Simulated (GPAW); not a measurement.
# TlSe (GaSe-type monolayer): G0W0 on several meshes in GPAW

Aim: the GW shift of TlSe (GaSe-type monolayer) against the k mesh.

Main program and level: GPAW 26.7.0; LDA and many-body steps on it, plane waves.

## Step 1: Set-up

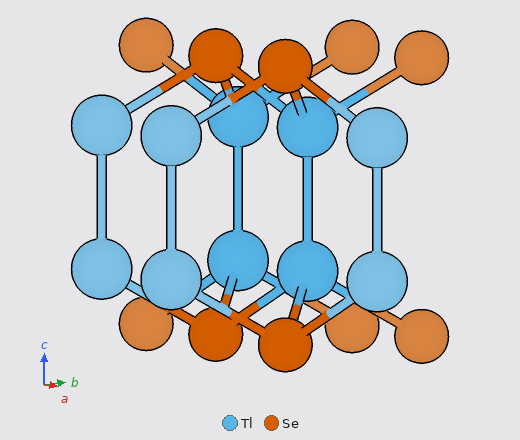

The starting structure, seen from the side, with the c axis up (thallium blue, selenium orange). 2×1×1 cells are drawn. Some periodic images of atoms are drawn too.

The cell holds 4 atoms: 2 Tl and 2 Se. Cell: a = 4.047 Å, b = 4.047 Å, c = 16.100 Å, α = 90.0°, β = 90.0°, γ = 120.0°. Vacuum lies along c.

As a file:

```cif
data_structure
_symmetry_space_group_name_H-M 'P 1'
_symmetry_Int_Tables_number 1
_cell_length_a 4.0468
_cell_length_b 4.0468
_cell_length_c 16.1000
_cell_angle_alpha 90.000
_cell_angle_beta 90.000
_cell_angle_gamma 120.000
_cell_volume 228.33
loop_
_atom_site_label
_atom_site_type_symbol
_atom_site_fract_x
_atom_site_fract_y
_atom_site_fract_z
_atom_site_occupancy
Tl1 Tl 0.33333 0.66667 0.58625 1
Tl2 Tl 0.33333 0.66667 0.41375 1
Se3 Se 0.66667 0.33333 0.66733 1
Se4 Se 0.66667 0.33333 0.33267 1
```

The structure was relaxed with LDA. The runs that relaxed it are not among those shown. Spin-orbit coupling is left out unless a step names it.

## Step 2: Empty states on the mesh, 6×6×1 mesh, 250 bands

This step: GPAW 26.7.0; DFT, LDA, plane waves, PAW.

The sums over transitions need many empty states on a uniform mesh; this step solves for them.

The input, run.py:

```python
import json
import numpy as np
from gpaw.mpi import world
from gpaw import GPAW

calc = GPAW('gs.gpw').fixed_density(kpts={'size': (6, 6, 1), 'gamma': True},
    nbands=291,
    convergence={'bands': 250},
    txt='nscf.txt')
calc.write('full.gpw', mode='all')
res = {}
kpts = calc.get_ibz_k_points()
res['kpts'] = kpts
res['eigenvalues'] = [calc.get_eigenvalues(kpt=k) for k in range(len(kpts))]
res['n_electrons'] = calc.get_number_of_electrons()

if world.rank == 0:
    with open('result.json', 'w') as f:
        json.dump(res, f, default=lambda x: x.tolist())
```

Command:

```
$ mpirun -n 8 gpaw python run.py
```

Numbers of over 12 decimals in the logs are rounded to 6 here.

Output:

```text
Diagonalizing LCAO Hamiltonian
Converting LCAO to pw mode
convergence criteria:
- Maximum integral of absolute [eigenst]ate change: 4e-08 eV^2 / valence electron
maximum number of iterations: 100

SCF iterations
|iter     |     time |      energy | eigst |  dens |
|iter:   1|  |             | +4.24 |       |
|iter:   2|  |             | +3.05 |       |
|iter:   3|  |             | +1.95 |       |
[...]
|iter:  18|  |             | -7.01 |       |
|iter:  19|  |             | -7.25 |       |
|iter:  20|  |             | -7.55c|       |
SCF steps: 20
  __  _  _
 | _ |_)|_||  |
 |__||  | ||/\| - 26.7.0

Input parameters:
  mode=PW(ecut=450.000000),
  convergence={'bands': 250},
  gpts=array([20, 20, 80]),
  kpts=MonkhorstPack(size=(6, 6, 1), gamma=True),
  maxiter=100,
  nbands=291,
  occupations=Occupations(name='fermi-dirac', width=0.001, fixmagmom=False),
  parallel={},
  xc=XC(name='LDA')
# Writing to full.gpw (mode='all')
  [... matrices ...]

timing:  # [seconds]
  Total: 0.207  # ━━━━━━━━━━━━━━━━━━━━━━━━━━━━━━━━━━━━━━━━━━━━━━━━━━━━━━━━━━━
```

It took 2 min on 8 MPI ranks of Arm Neoverse N1, shared host; peak memory 1.8 GiB.

This step gave:

```yaml
gap: 0.8763 eV
k_of_the_valence_top: 0.1667, 0, 0
k_of_the_conduction_bottom: 0, 0, 0
least_direct_gap: 0.9474 eV
k_points_computed: 7
lowest_point_of_the_top_converged_band_above_the_valence_top: 56.0221 eV
```

On this mesh the gap is 0.876 eV.

## Step 3: 6×6×1

Now the one-shot GW correction: screening in the RPA, then the self-energy of the levels asked for.

This step: G0W0 on LDA, plane waves, PAW.

The input, run.py:

```python
import json
import numpy as np
from gpaw.mpi import world
from gpaw.response.g0w0 import G0W0

gw = G0W0('full.gpw',
    filename='gw',
    kpts=[0, 1],
    bands=(17, 21),
    ecut=18,
    nbands=39,
    truncation='2D',
    integrate_gamma='sphere',
    q0_correction=True,
    frequencies={'type': 'nonlinear', 'domega0': 0.15, 'omega2': 15.0},
    eta=0.1,
    nblocksmax=True)
gw.calculate()
res = {mode: {k: v for k, v in r.items() if k != 'sigma_eskwn'}
       for mode, r in gw.all_results.items()}

if world.rank == 0:
    with open('result.json', 'w') as f:
        json.dump(res, f, default=lambda x: x.tolist())
```

Command:

```
$ mpirun -n 8 gpaw python run.py
```

Output:

```text
Using integrator: PointIntegrator
NonLinearFrequencyDescriptor(from 0.000 to 26.047 eV, 102 points)
Nonperiodic BCs:  [False False  True]
Using integrator: PointIntegrator
NonLinearFrequencyDescriptor(from 0.000 to 26.047 eV, 102 points)
Nonperiodic BCs:  [False False  True]
Applying analytical 2D correction to W:
    Evaluating Gamma point contribution to W on a 25x25x1 grid
  ___  _ _ _
 |   || | | |
 | | || | | |
 |__ ||_____|
 |___|

BZ k-points: Symmetries present (total): 12

  [... matrices ...]
36 k-points: 6 x 6 x 1 Monkhorst-Pack grid + [1/12,1/12,0.000000]
7 k-points in the irreducible part of the Brillouin zone
       k-points in crystal coordinates                weights
   0:     0.00000000    0.00000000    0.00000000          1/36
   1:     0.16666667    0.00000000    0.00000000          6/36
   2:     0.33333333   -0.16666667    0.00000000          6/36
   3:     0.33333333    0.00000000    0.00000000          6/36
   4:     0.33333333    0.33333333    0.00000000          2/36
   5:     0.50000000    0.33333333    0.00000000         12/36
   6:     0.50000000    0.50000000    0.00000000          3/36

Distributing spins, k-points and bands (1 x 2 x 4) over 2 processes
Number of blocks: 4

Quasi particle states:
k-points (IBZ indices): [0, 1]
Band range: (17, 21)
  [... matrices ...]
Computational parameters:
Plane wave cut-off: 18 eV
Number of bands: 39
Coulomb cutoff: 2D
Broadening: 0.1 eV

fxc modes: GW
Kernel: RPA
Using full-frequency real axis integration
Summing all q:

Calculating screened Coulomb potential
2D Coulomb truncation
NonLinearFrequencyDescriptor(from 0.000 to 26.047 eV, 102 points)
Removing empty qpoint cache files...

Calculating chi0 body with:
    Ground state adapter containing:
    Number of spins: 1
    Number of kpoints: 36
    Number of irreducible kpoints: 7
    Number of completely occupied states: 19
    Number of partially occupied states: 19
    Occupied states memory: 9.27734375 M / cpu

    Linear response parametrization:
    q_c: [1.3877787807814457e-17, 1.3877787807814457e-17, 0.0]
    Number of frequency points: 102
    Planewave cutoff: 18.0
    Number of bands: 39
    Number of planewaves: 53
    Broadening (eta): 0.1
    comm.size: 8
    kncomm.size: 2
    blockcomm.size: 4

    Memory estimate of potentially large arrays:
        chi0_wGG: 1.092979 M / cpu
Integrating chi0 body.

Symmetries of q_c:
    Direct symmetries (Uq -> q): 12
    Indirect symmetries (TUq -> q): 12
In total 24 allowed symmetries.

  [... matrices ...]
7 groups of equivalent kpoints. 80.555556% reduction.

Integral kind: spectral function
Integrating chi0 head and wings.

Symmetries of q_c:
    Direct symmetries (Uq -> q): 12
    Indirect symmetries (TUq -> q): 12
In total 24 allowed symmetries.

  [... matrices ...]
7 groups of equivalent kpoints. 80.555556% reduction.

Integral kind: spectral function wings

Calculating chi0 body with:
    Ground state adapter containing:
    Number of spins: 1
    Number of kpoints: 36
    Number of irreducible kpoints: 7
    Number of completely occupied states: 19
    Number of partially occupied states: 19
[... the further q-points ...]

Results:
f:      Occupation numbers
eps:     KS-eigenvalues [eV]
vxc:     KS vxc [eV]
exx:     Exact exchange [eV]
sigma:   Self-energies [eV]
dsigma:  Self-energy derivatives
Z:       Renormalization factors
qp:      QP-energies [eV]

k-point 0 (0): (0.000, 0.000, 0.000)                GW
band       f     eps     vxc     exx   sigma  dsigma       Z      qp
                                                                   GW
  17   1.000  -1.042 -16.516 -18.291   2.439  -0.386   0.722  -0.563
  18   1.000  -0.909 -14.151 -15.692   1.940  -0.380   0.725  -0.621
  19   0.000   0.038 -14.432 -11.557  -0.911  -0.339   0.747   1.506
  20   0.000   1.587 -12.948  -8.901  -1.865  -0.308   0.765   3.255

k-point 1 (1): (0.167, 0.000, 0.000)                GW
band       f     eps     vxc     exx   sigma  dsigma       Z      qp
                                                                   GW
  17   1.000  -1.317 -16.215 -18.120   2.509  -0.389   0.720  -0.882
  18   1.000  -0.838 -14.496 -16.031   2.026  -0.371   0.729  -0.480
  19   0.000   0.920 -15.758 -12.378  -1.077  -0.355   0.738   2.621
  20   0.000   2.414 -12.899  -8.640  -2.048  -0.333   0.750   4.072
```

Wall time 23 s (8 MPI ranks); peak memory 2.9 GiB.

Numbers from this step:

| Quantity | Value |
| --- | --- |
| G0W0 gap on the points computed | 1.986 eV |
| least direct G0W0 gap on the computed points | 2.068 eV |
| Z at the valence top | 0.7295 |
| Z at the conduction bottom | 0.7470 |
| starting gap on the mesh | 0.8763 eV |
| k of the valence top | 0.1667, 0, 0 |
| k of the conduction bottom | 0, 0, 0 |

The gap on the mesh goes from 0.88 eV to 1.99 eV, a correction of +1.11 eV.

## Step 4: Empty states on the mesh, 9×9×1 mesh, 49 bands

This step: DFT, LDA, plane waves, PAW.

The input, run.py:

```python
import json
import numpy as np
from gpaw.mpi import world
from gpaw import GPAW

calc = GPAW('gs.gpw').fixed_density(kpts={'size': (9, 9, 1), 'gamma': True},
    nbands=57,
    convergence={'bands': 49},
    txt='nscf.txt')
calc.write('full.gpw', mode='all')
res = {}
kpts = calc.get_ibz_k_points()
res['kpts'] = kpts
res['eigenvalues'] = [calc.get_eigenvalues(kpt=k) for k in range(len(kpts))]
res['n_electrons'] = calc.get_number_of_electrons()

if world.rank == 0:
    with open('result.json', 'w') as f:
        json.dump(res, f, default=lambda x: x.tolist())
```

Command:

```
$ mpirun -n 8 gpaw python run.py
```

Output:

```text
Diagonalizing LCAO Hamiltonian
Converting LCAO to pw mode
convergence criteria:
- Maximum integral of absolute [eigenst]ate change: 4e-08 eV^2 / valence electron
maximum number of iterations: 100

SCF iterations
|iter     |     time |      energy | eigst |  dens |
|iter:   1|  |             | +3.17 |       |
|iter:   2|  |             | +1.80 |       |
|iter:   3|  |             | +0.92 |       |
[...]
|iter:  11|  |             | -6.53 |       |
|iter:  12|  |             | -7.17 |       |
|iter:  13|  |             | -7.72c|       |
SCF steps: 13
  __  _  _
 | _ |_)|_||  |
 |__||  | ||/\| - 26.7.0

Input parameters:
  mode=PW(ecut=450.000000),
  convergence={'bands': 49},
  gpts=array([20, 20, 80]),
  kpts=MonkhorstPack(size=(9, 9, 1), gamma=True),
  maxiter=100,
  nbands=57,
  occupations=Occupations(name='fermi-dirac', width=0.001, fixmagmom=False),
  parallel={},
  xc=XC(name='LDA')
# Writing to full.gpw (mode='all')
  [... matrices ...]

timing:  # [seconds]
  Total: 0.125  # ━━━━━━━━━━━━━━━━━━━━━━━━━━━━━━━━━━━━━━━━━━━━━━━━━━━━━━━━━━━
```

Wall time 17 s (8 MPI ranks); peak memory 1.5 GiB.

This step gave:

| Item | Value |
| --- | --- |
| gap | 0.8740 eV |
| k of the valence top | 0.1111, 0, 0 |
| k of the conduction bottom | 0, 0, 0 |
| least direct gap | 0.9474 eV |
| k points computed | 12 |
| lowest point of the top converged band, above the valence top | 15.54 eV |

On this mesh the gap is 0.874 eV.

## Step 5: 9×9×1

This step: G0W0 on LDA, plane waves, PAW.

The input, run.py:

```python
import json
import numpy as np
from gpaw.mpi import world
from gpaw.response.g0w0 import G0W0

gw = G0W0('full.gpw',
    filename='gw',
    kpts=[0, 1],
    bands=(17, 21),
    ecut=18,
    nbands=39,
    truncation='2D',
    integrate_gamma='sphere',
    q0_correction=True,
    frequencies={'type': 'nonlinear', 'domega0': 0.15, 'omega2': 15.0},
    eta=0.1,
    nblocksmax=True)
gw.calculate()
res = {mode: {k: v for k, v in r.items() if k != 'sigma_eskwn'}
       for mode, r in gw.all_results.items()}

if world.rank == 0:
    with open('result.json', 'w') as f:
        json.dump(res, f, default=lambda x: x.tolist())
```

Command:

```
$ mpirun -n 8 gpaw python run.py
```

Output:

```text
Using integrator: PointIntegrator
NonLinearFrequencyDescriptor(from 0.000 to 26.047 eV, 102 points)
Nonperiodic BCs:  [False False  True]
Using integrator: PointIntegrator
NonLinearFrequencyDescriptor(from 0.000 to 26.047 eV, 102 points)
Nonperiodic BCs:  [False False  True]
Applying analytical 2D correction to W:
    Evaluating Gamma point contribution to W on a 17x17x1 grid
  ___  _ _ _
 |   || | | |
 | | || | | |
 |__ ||_____|
 |___|

BZ k-points: Symmetries present (total): 12

  [... matrices ...]
81 k-points: 9 x 9 x 1 Monkhorst-Pack grid
12 k-points in the irreducible part of the Brillouin zone
       k-points in crystal coordinates                weights
   0:     0.00000000    0.00000000    0.00000000          1/81
   1:     0.11111111    0.00000000    0.00000000          6/81
   2:     0.22222222   -0.11111111    0.00000000          6/81
[...]
9:     0.44444444    0.00000000    0.00000000          6/81
          ...
  11:     0.44444444    0.44444444    0.00000000          6/81

Distributing spins, k-points and bands (1 x 2 x 4) over 2 processes
Number of blocks: 4

Quasi particle states:
k-points (IBZ indices): [0, 1]
Band range: (17, 21)
  [... matrices ...]
Computational parameters:
Plane wave cut-off: 18 eV
Number of bands: 39
Coulomb cutoff: 2D
Broadening: 0.1 eV

fxc modes: GW
Kernel: RPA
Using full-frequency real axis integration
Summing all q:

Calculating screened Coulomb potential
2D Coulomb truncation
NonLinearFrequencyDescriptor(from 0.000 to 26.047 eV, 102 points)
Removing empty qpoint cache files...

Calculating chi0 body with:
    Ground state adapter containing:
    Number of spins: 1
    Number of kpoints: 81
    Number of irreducible kpoints: 12
    Number of completely occupied states: 19
[...]
q_c: [0.0, 0.0, 0.0]
    Number of frequency points: 102
    Planewave cutoff: 18.0
    Number of bands: 39
    Number of planewaves: 53
    Broadening (eta): 0.1
    comm.size: 8
    kncomm.size: 2
    blockcomm.size: 4

    Memory estimate of potentially large arrays:
        chi0_wGG: 1.092979 M / cpu
Integrating chi0 body.

Symmetries of q_c:
    Direct symmetries (Uq -> q): 12
    Indirect symmetries (TUq -> q): 12
In total 24 allowed symmetries.

  [... matrices ...]
12 groups of equivalent kpoints. 85.185185% reduction.

Integral kind: spectral function
Integrating chi0 head and wings.

Symmetries of q_c:
    Direct symmetries (Uq -> q): 12
    Indirect symmetries (TUq -> q): 12
In total 24 allowed symmetries.

  [... matrices ...]
12 groups of equivalent kpoints. 85.185185% reduction.

Integral kind: spectral function wings

Calculating chi0 body with:
    Ground state adapter containing:
    Number of spins: 1
    Number of kpoints: 81
    Number of irreducible kpoints: 12
    Number of completely occupied states: 19
    Number of partially occupied states: 19
    Occupied states memory: 9.27734375 M / cpu

[... the further q-points ...]

Results:
f:      Occupation numbers
eps:     KS-eigenvalues [eV]
vxc:     KS vxc [eV]
exx:     Exact exchange [eV]
sigma:   Self-energies [eV]
dsigma:  Self-energy derivatives
Z:       Renormalization factors
qp:      QP-energies [eV]

k-point 0 (0): (0.000, 0.000, 0.000)                GW
band       f     eps     vxc     exx   sigma  dsigma       Z      qp
                                                                   GW
  17   1.000  -1.042 -16.516 -18.225   2.346  -0.363   0.734  -0.575
  18   1.000  -0.909 -14.151 -15.710   1.964  -0.371   0.730  -0.614
  19   0.000   0.038 -14.432 -11.656  -0.811  -0.318   0.758   1.529
[...]
k-point 1 (1): (0.111, 0.000, 0.000)                GW
band       f     eps     vxc     exx   sigma  dsigma       Z      qp
                                                                   GW
[...]
19   0.000   0.621 -15.429 -12.373  -0.873  -0.329   0.752   2.264
  20   0.000   2.213 -13.643  -9.453  -1.845  -0.310   0.763   4.004
```

The job ended after 58 s (8 MPI ranks; peak memory 3.5 GiB; 7.8 min of CPU time).

Numbers from this step:

```
G0W0 gap on the points computed              : 2.030 eV
least direct G0W0 gap on the computed points : 2.104 eV
Z at the valence top                         : 0.7350
Z at the conduction bottom                   : 0.7585
starting gap on the mesh                     : 0.8740 eV
k of the valence top                         : 0.1111, 0, 0
k of the conduction bottom                   : 0, 0, 0
```

Against G0W0 in GPAW (6×6×1 mesh, 39 bands, screening to 18 eV, full frequency, Hilbert transform), the gap moves by +0.045 eV.

## Step 6: Side by side

Times are wall times on 8 MPI ranks of Arm Neoverse N1, shared host, good to a factor of about two.

| run | mesh | bands | screening cutoff (eV) | DFT gap (eV) | gap on the mesh (eV) | direct (eV) | time |
| --- | --- | --- | --- | --- | --- | --- | --- |
| 6×6×1 | 6×6×1 | 39 | 18 | 0.876 | 1.986 | 2.068 | 23 s |
| 9×9×1 | 9×9×1 | 39 | 18 | 0.874 | 2.030 | 2.104 | 58 s |

## Step 7: What came out

```json
{
  "6×6×1": "1.986 eV",
  "9×9×1": "2.030 eV",
  "known limits": "not at the basis limit; no spin-orbit coupling"
}
```

What this shows: 9×9×1: +0.045 eV against 6×6×1. Bands and cutoff are finite, so the gap is not at the basis limit. The miss can reach some tenths of an eV and take either sign; the mesh is an error of its own. These stock PAW sets were not made for GW; the filled d or f shell of Se lies in the frozen core, which bears on start and correction. In the G0W0 runs levels were corrected at 2 k points alone, so a gap called «on the mesh» is the least over those, and an edge elsewhere would be missed. Mesh or cutoff lie under what a gap needs, so these runs test behaviour and cost; their gaps are not to be quoted. Where an edge is built on 6p states of lead, bismuth or thallium, scalar-relativistic gaps usually stand too wide, by a few tenths to over one eV. The many-body steps are scalar-relativistic: spin-orbit coupling is not in them.

[Paths, hosts, dates, memory and timing lines, banners, echoed tables and standing remarks are left out of the program output.]

[Logs are printed without paths, hosts, clocks, repeated set-up lines and the standing remarks that a program may print on its own settings, such as how far it seeks lower states.]

[Runs of the session that timed out or met a known fault of the program may be left out.]

[Hosts, paths, dates, database ids (printed as entryN), source tags and the programs' standing remarks are cut or masked in the printed files.]
